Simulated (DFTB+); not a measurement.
## Geometry relaxation of C₂H₁₀AlB

- system: C₂H₁₀AlB (Me2Al(BH4))
- method: GFN2-xTB, R-SCC, dispersion built in (DFTB+ 25.1)

The geometry comes from this level: GFN2-xTB.

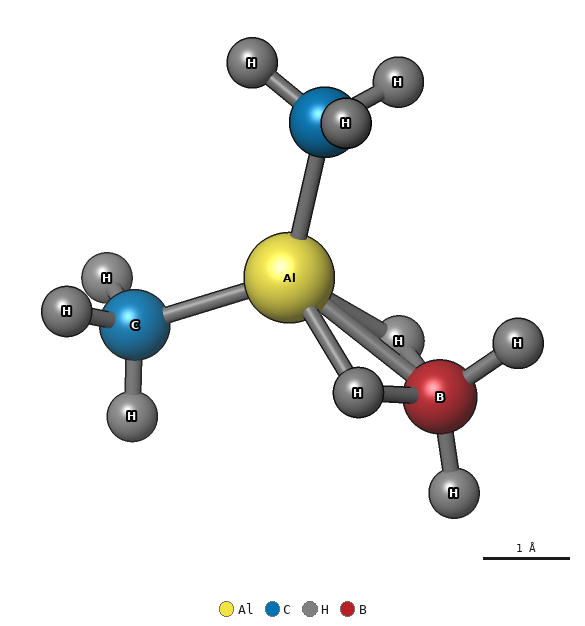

Fig. 1: The input geometry (ball-and-stick view, seen at a tilt). Sticks mark near contacts. Bond lengths as drawn: Al–B 2.23 Å, Al–C 1.98 to 1.99 Å, Al–H 1.78 to 1.79 Å, B–H 1.18 to 1.29 Å and C–H 1.10 Å.

**The input (dftb_in.hsd)**
```
Geometry = xyzFormat {
  <<< "input.xyz"
}
Driver = GeometryOptimisation {
  Optimiser = Rational {}
  MaxSteps = 200
  Convergence {
    GradElem = 0.01
  }
  AppendGeometries = Yes
}
Hamiltonian = xTB {
  Method = "GFN2-xTB"
  SCCTolerance = 1e-08
  Filling = Fermi {
    Temperature [Kelvin] = 300
  }
}
Analysis {
  PrintForces = Yes
}
Options {
  WriteResultsTag = Yes
}
ParserOptions {
  ParserVersion = 14
}
```

**File input.xyz**
```
14

Al    -0.157430    -0.002740     0.006660
C     -0.478830     1.946180     0.194410
C     -1.605820    -1.361260    -0.038050
H      1.155480    -0.456960    -1.116100
B      2.002570    -0.547410    -0.150910
H      1.261020    -0.608950     0.901020
H      0.009350     2.535380    -0.590450
H     -1.545530     2.195610     0.154530
H     -0.103250     2.346300     1.143680
H     -2.255690    -1.269990    -0.916310
H     -1.204320    -2.382210    -0.057830
H     -2.272670    -1.307610     0.830500
H      2.593500    -1.558030    -0.257070
H      2.601620     0.471690    -0.104080
```

Run on 1 thread of Intel Xeon @ 2.50GHz (Skylake/Cascade Lake), 64 GiB of memory available, shared host.

Run as:
```bash
dftb+ > dftb.out
```

**Output**
```
|  DFTB+ development version (commit: a23bfb2)

Reading input file 'dftb_in.hsd'
Parser version: 14

--------------------------------------------------------------------------------

Processed input in HSD format written to 'dftb_pin.hsd'

Starting initialization...
--------------------------------------------------------------------------------
OpenMP threads:              1
Chosen random seed:          1628663883
Current stacksize:           unlimited
Mode:                        Geometry optimisation relaxation
Self consistent charges:     Yes
SCC-tolerance:                 0.100000E-07
Max. scc iterations:                    100
Shell resolved Hubbard:      Yes
Spin polarisation:           No
Nr. of up electrons:            12.000000
Nr. of down electrons:          12.000000
Periodic boundaries:         No
Electronic solver:           Relatively robust
Mixer:                       Broyden mixer
Mixing parameter:                  0.200000
Nr. of chrg. vec. in memory:            100
Max. SCC-cycles:                        100
Max. nr. of geometry steps:             200
tblite library version:      0.3.0
-> parametrization:          GFN2-xTB
-> repulsion:                Yes
-> dispersion:               Yes
-> halogen bonding:          No
-> electrostatics:           Yes
   -> isotropic:             Yes
   -> anisotropic:           Yes
   -> third-order:           Yes
Electronic temperature:              0.950045E-03 H      0.258520E-01 eV
Initial charges:             Set automatically (system chrg:   0.000E+00)
Included shells:            Al:  s, p, d
                             C:  s, p
                             H:  s
                             B:  s, p
Extra options:
                             Mulliken analysis
                             Force calculation
Force type                   original

--------------------------------------------------------------------------------

***  Geometry step: 0

 iSCC Total electronic   Diff electronic      SCC error
    1   -0.11628607E+02    0.00000000E+00    0.21930601E+01
    2   -0.11751686E+02   -0.11628607E+02    0.26620307E+01
    3   -0.11765149E+02   -0.12307840E+00    0.25453200E+01
    4   -0.11788708E+02   -0.13462854E-01    0.21515422E+00
    5   -0.11799201E+02   -0.23559363E-01    0.20839605E+00
    6   -0.11757281E+02   -0.10493240E-01    0.52677339E+00
    7   -0.11797651E+02    0.41920497E-01    0.84499447E-01
    8   -0.11798188E+02   -0.40370563E-01    0.68194812E-01
    9   -0.11799537E+02   -0.53697963E-03    0.20914447E-01
   10   -0.11799683E+02   -0.13488077E-02    0.21059559E-01
   11   -0.11799741E+02   -0.14554986E-03    0.13376708E-01
   12   -0.11799735E+02   -0.58162343E-04    0.42276204E-02
   13   -0.11799729E+02    0.58950955E-05    0.35672713E-02
   14   -0.11799719E+02    0.63157569E-05    0.11123331E-02
   15   -0.11799719E+02    0.97966156E-05    0.59734067E-03
   16   -0.11799718E+02   -0.65291436E-07    0.12317898E-03
   17   -0.11799717E+02    0.13328838E-05    0.18929455E-04
   18   -0.11799717E+02    0.40188160E-06    0.20863748E-04
   19   -0.11799717E+02    0.82437015E-07    0.84432495E-05
   20   -0.11799717E+02    0.42141684E-07    0.10176304E-05
   21   -0.11799717E+02    0.15948668E-07    0.36286469E-06
   22   -0.11799717E+02   -0.49493689E-08    0.28701225E-06
   23   -0.11799717E+02    0.51462479E-09    0.17788442E-06
   24   -0.11799717E+02   -0.12606005E-08    0.37432193E-07
   25   -0.11799717E+02   -0.16856561E-09    0.13003369E-07
   26   -0.11799717E+02   -0.11468693E-09    0.14556136E-07
   27   -0.11799717E+02    0.42696513E-10    0.95521191E-09

Total Energy:                      -11.6539313356 H         -317.1196 eV
Extrapolated to 0K:                -11.6539313356 H         -317.1196 eV
Total Mermin free energy:          -11.6539313356 H         -317.1196 eV
Force related energy:              -11.6539313356 H         -317.1196 eV

total energy  -1.1653931E+01 H       energy change -1.1653931E+01 H
gradient norm  2.6998972E-04 H/a0    max. gradient  1.4063230E-04 H/a0
step length    0.0000000E+00 a0      max. step      0.0000000E+00 a0

Geometry converged

--------------------------------------------------------------------------------
--------------------------------------------------------------------------------
SCC                                    +       0.03 ( 85.5%)       0.06 ( 92.1%)
--------------------------------------------------------------------------------
Missing                                +       0.01 ( 14.5%)       0.01 (  7.9%)
Total                                  =       0.04 (100.0%)       0.06 (100.0%)
--------------------------------------------------------------------------------
```

**File detailed.out**
```
Fermi distribution function

Geometry optimization step: 0

********************************************************************************
 iSCC Total electronic   Diff electronic      SCC error
   27   -0.11799717E+02    0.42696513E-10    0.95521191E-09
********************************************************************************

 Total charge:    -0.00000000

 Atomic gross charges (e)
 Atom           Charge
    1       0.26058251
    2      -0.21715099
    3      -0.21841768
    4      -0.04832850
    5       0.15264196
    6      -0.04831125
    7       0.04781040
    8       0.04903511
    9       0.04660604
   10       0.04560060
   11       0.04931109
   12       0.04604626
   13      -0.08254823
   14      -0.08287732

Nr. of electrons (up):     24.00000000
Atom populations (up)
 Atom       Population
    1       2.73941749
    2       4.21715099
    3       4.21841768
    4       1.04832850
    5       2.84735804
    6       1.04831125
    7       0.95218960
    8       0.95096489
    9       0.95339396
   10       0.95439940
   11       0.95068891
   12       0.95395374
   13       1.08254823
   14       1.08287732

l-shell populations (up)
 Atom Sh.   l       Population
    1   1   0       1.09314348
    1   2   1       0.66806663
    1   3   2       0.97820738
    2   1   0       1.05474048
    2   2   1       3.16241050
    3   1   0       1.05374244
    3   2   1       3.16467524
    4   1   0       1.04832850
    5   1   0       0.83704776
    5   2   1       2.01031029
    6   1   0       1.04831125
    7   1   0       0.95218960
    8   1   0       0.95096489
    9   1   0       0.95339396
   10   1   0       0.95439940
   11   1   0       0.95068891
   12   1   0       0.95395374
   13   1   0       1.08254823
   14   1   0       1.08287732

Orbital populations (up)
 Atom Sh.   l   m       Population  Label
    1   1   0   0       1.09314348  s
    1   2   1  -1       0.36692342  p_y
    1   2   1   0       0.08925946  p_z
    1   2   1   1       0.21188375  p_x
    1   3   2  -2       0.08441362  d_xy
    1   3   2  -1       0.26232869  d_yz
    1   3   2   0       0.14909297  d_z2
    1   3   2   1       0.23400039  d_xz
    1   3   2   2       0.24837171  d_x2-y2
    2   1   0   0       1.05474048  s
    2   2   1  -1       1.20293513  p_y
    2   2   1   0       0.97734106  p_z
    2   2   1   1       0.98213431  p_x
    3   1   0   0       1.05374244  s
    3   2   1  -1       1.08763178  p_y
    3   2   1   0       0.97578191  p_z
    3   2   1   1       1.10126155  p_x
    4   1   0   0       1.04832850  s
    5   1   0   0       0.83704776  s
    5   2   1  -1       0.82037953  p_y
    5   2   1   0       0.56265815  p_z
    5   2   1   1       0.62727261  p_x
    6   1   0   0       1.04831125  s
    7   1   0   0       0.95218960  s
    8   1   0   0       0.95096489  s
    9   1   0   0       0.95339396  s
   10   1   0   0       0.95439940  s
   11   1   0   0       0.95068891  s
   12   1   0   0       0.95395374  s
   13   1   0   0       1.08254823  s
   14   1   0   0       1.08287732  s

Fermi level:                        -0.2809858782 H           -7.6460 eV
Band energy:                       -10.9625079082 H         -298.3050 eV
TS:                                  0.0000000000 H            0.0000 eV
Band free energy (E-TS):           -10.9625079082 H         -298.3050 eV
Extrapolated E(0K):                -10.9625079082 H         -298.3050 eV
Input / Output electrons (q):     24.0000000000     24.0000000000

Energy H0:                         -11.8594919173 H         -322.7132 eV
Energy SCC:                          0.0597748833 H            1.6266 eV
Total Electronic energy:           -11.7997170340 H         -321.0866 eV
Repulsive energy:                    0.1519802165 H            4.1356 eV
Total energy:                      -11.6539313356 H         -317.1196 eV
Extrapolated to 0:                 -11.6539313356 H         -317.1196 eV
Total Mermin free energy:          -11.6539313356 H         -317.1196 eV
Force related energy:              -11.6539313356 H         -317.1196 eV

Non-constrained calculation

SCC converged

Full geometry written in geo_end.{xyz|gen}

Total Forces
    1      0.000011191924     -0.000012606639     -0.000036281897
    2      0.000001240498      0.000006015692      0.000037016107
    3      0.000000017368      0.000017470640      0.000021083443
    4     -0.000055678903      0.000038919961      0.000053868168
    5      0.000006561856      0.000015505813      0.000140632295
    6     -0.000004548757     -0.000078364121     -0.000057301116
    7      0.000042854494     -0.000008548631     -0.000044751335
    8     -0.000097826965      0.000012377863      0.000037328512
    9      0.000082752909      0.000016409891     -0.000050256312
   10     -0.000019944563     -0.000003913120     -0.000027345858
   11      0.000018905197      0.000006807608     -0.000000053738
   12      0.000005283689     -0.000039480571     -0.000018472153
   13     -0.000000767293     -0.000009609402     -0.000009071379
   14      0.000009958546      0.000039015015     -0.000046394736

Maximal derivative component:        0.140632E-03 au

Dipole moment:   -0.61082135    0.11969950    0.04173505 au
Dipole moment:   -1.55255314    0.30424581    0.10607992 Debye

Geometry converged
```

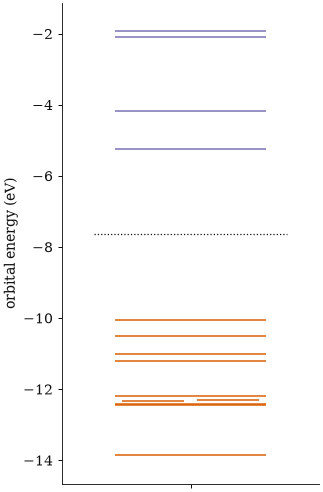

Fig. 2: Orbital energies near the frontier; the dotted line parts filled from empty levels, and levels within 0.02 eV of each other stand side by side. Highest filled −10.06 eV, lowest empty −5.23 eV, 4.83 eV apart.

**Summary**

- outcome: converged
- Mermin free energy: −11.653931 hartree
- basis functions: 31
- largest force: 0.007 eV/Å
- HOMO: −10.06 eV
- LUMO: −5.23 eV
- dipole moment: 1.59 D
- peak memory: 0.073 GiB

Settings chosen away from the usual ones: gtol. These settings are looser than, or depart from, a standard set-up, so the numbers are not reference values for this system.

Timing: the DFTB+ run behind this (14 atoms in its input) needed 0.12 s (wall time) on one thread of Intel Xeon Platinum 8259CL (Skylake/Cascade Lake). The machine was shared with other jobs, which can slow a run.
